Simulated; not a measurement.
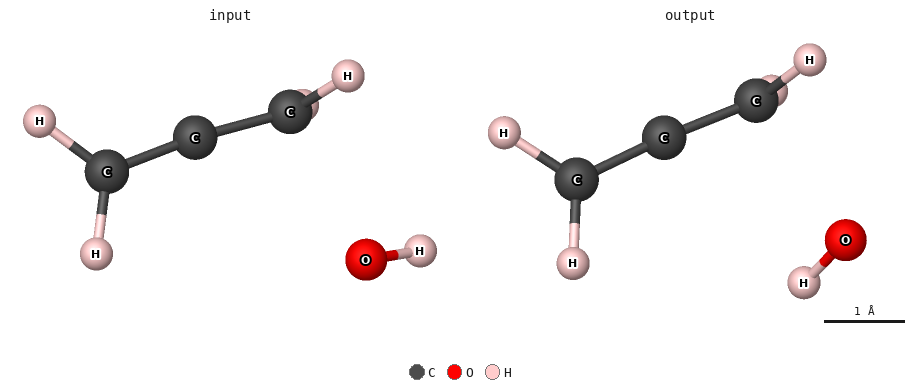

The structure of C₃H₅O (multiplicity 2) before (left) and after (right) a constrained relaxation, at one scale.

The picture is a ball-and-stick view, seen at a tilt.

The reaction that was planned forms C1–O4 (atoms numbered from 1 in input order).

Method: UKS PBE0-D4/def2-SVP. Set-up: held fixed: the distance between atoms 1 (C) and 4 (O), counting from 1; force threshold 0.08 eV/Å; at most 120 steps.

Question: Summarise the run.

Answer: The atom that moves furthest after the best rigid fit is an H atom (1.05 Å). By element the largest moves are H 1.05 Å, O 0.36 Å, C 0.17 Å. Near-neighbour distances that change, for instance: C–C 1.284 → 1.304 Å, C–H 1.078 → 1.096 Å, H–O 0.959 → 0.972 Å. Among the angles between lasting bonds that change: C–C–C 174.3° → 176.5°. The optimiser took 14 steps. The run took about 70 core-seconds on a shared host.
